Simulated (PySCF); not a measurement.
C4H9PSi2

```yaml
atoms:
  - { symbol: C, position_ang: [3.0633, -0.2888, -1.3354] }
  - { symbol: C, position_ang: [2.2932, -0.2447, -0.4125] }
  - { symbol: Si, position_ang: [1.0550, -0.1179, 0.9610] }
  - { symbol: C, position_ang: [-0.4265, -1.2634, 0.5458] }
  - { symbol: C, position_ang: [-1.3513, -0.5969, -0.4716] }
  - { symbol: Si, position_ang: [-1.7587, 1.1996, 0.0577] }
  - { symbol: P, position_ang: [0.1103, 1.9283, 1.0646] }
  - { symbol: H, position_ang: [3.7461, -0.3395, -2.1349] }
  - { symbol: H, position_ang: [1.7004, -0.4585, 2.2334] }
  - { symbol: H, position_ang: [-0.9832, -1.4591, 1.4652] }
  - { symbol: H, position_ang: [-0.0842, -2.2305, 0.1742] }
  - { symbol: H, position_ang: [-2.2625, -1.1837, -0.5967] }
  - { symbol: H, position_ang: [-0.8544, -0.5802, -1.4451] }
  - { symbol: H, position_ang: [-2.8296, 1.2141, 1.0607] }
  - { symbol: H, position_ang: [-2.1338, 2.0201, -1.0953] }
  - { symbol: H, position_ang: [0.7084, 2.4098, -0.0826] }
```

Geometry: GFN2-xTB.

The calculation used PBE0/pcSseg-1, SCF density, gas phase, non-relativistic in PySCF.

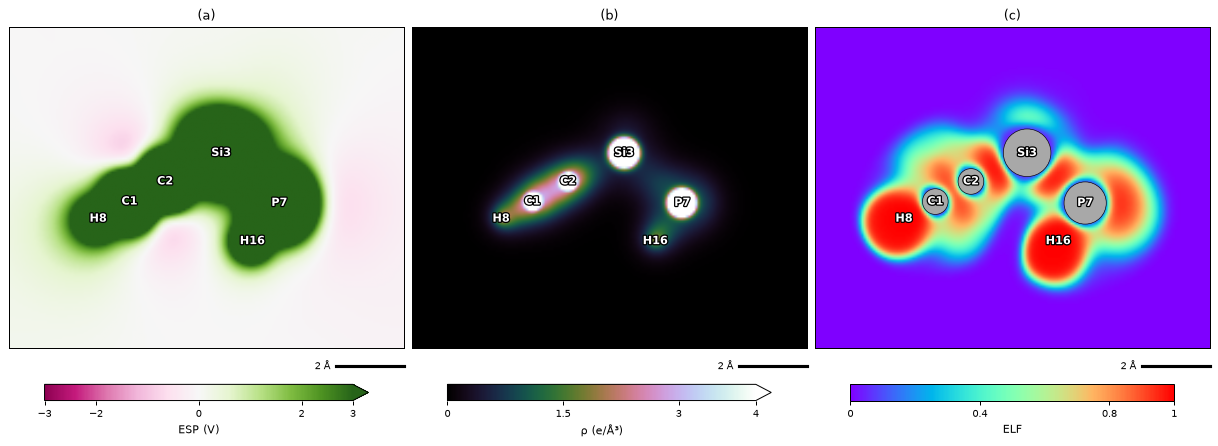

Figure 1. (a) electrostatic potential; (b) total electron density; (c) electron localisation function on the plane of atoms C2, Si3 and P7. Grey discs cover the atomic cores in the ELF map.

**What does the map show?**

- Atoms in the plane: C, Si, P and H.
- C–C (1.20 Å): the density is about 2.8 e/Å³ at the midpoint; the ELF peaks at about 0.85 between the atoms; a multiple bond.
- C–Si (1.85 Å): the density is about 0.91 e/Å³ at the midpoint; the ELF peaks at about 0.95 between the atoms (a covalent bond).
- Si–P (2.26 Å): ρ is about 0.73 e/Å³ halfway, with its minimum of 0.64 e/Å³ about 0.8 Å from Si; the ELF peaks at about 0.95 between the atoms, as expected for localised, covalent bonding.
- C–H (1.05 Å): ρ is about 2.1 e/Å³ halfway; the ELF climbs to about 1 towards the hydrogen, as it does in any bond to H: an ordinary covalent bond to hydrogen.
- P–H (1.38 Å): the density is about 1.1 e/Å³ at the midpoint; the ELF climbs to about 1 towards the hydrogen.
- The ELF also peaks beside P7, away from the bonds: lone-pair regions.
- In this plane, outside the dense part of the molecule, the potential is most negative (−0.8 V) near C2.

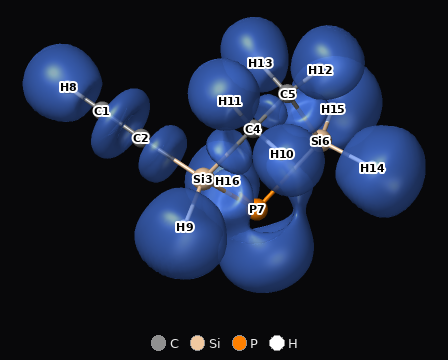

Figure 2. Isosurface of the ELF at 0.8 (blue), seen from one side. Core shells and regions of very low density are left out.

**Describe the localisation domains.**

The ELF exceeds this value in two regions between bonded C–C atoms (shared pairs), three regions between bonded C–Si atoms (shared pairs), nine regions around hydrogen nuclei and one region on P in which the atom's valence shell and bonds are merged.

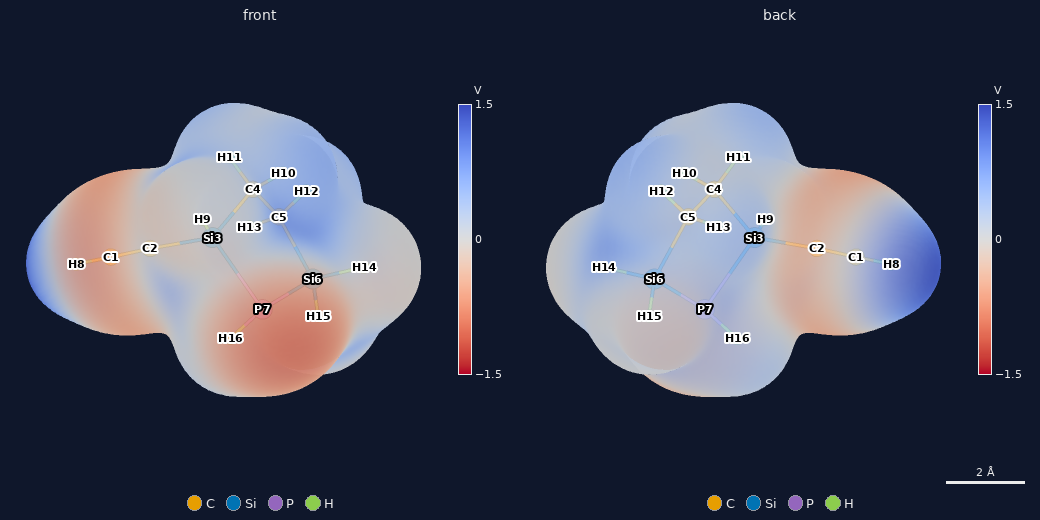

Figure 3. The molecular electrostatic potential painted on the density surface at 0.001 e/bohr³, seen from the front and from behind; the colour scale runs from red (negative) to blue (positive).

**Describe the electrostatic potential map.**

The most negative region (about −1.0 V, or −23 kcal/mol for a unit charge) lies over P7, the most positive (about +1.3 V, or +30 kcal/mol for a unit charge) over H8.

Timing: the PBE0/pcSseg-1 NMR shielding run behind this (16 atoms in its input) needed 43 s of wall time on one thread of Arm Neoverse V1, with a peak memory of 0.76 GiB. The host was shared with other jobs, which can slow a run.
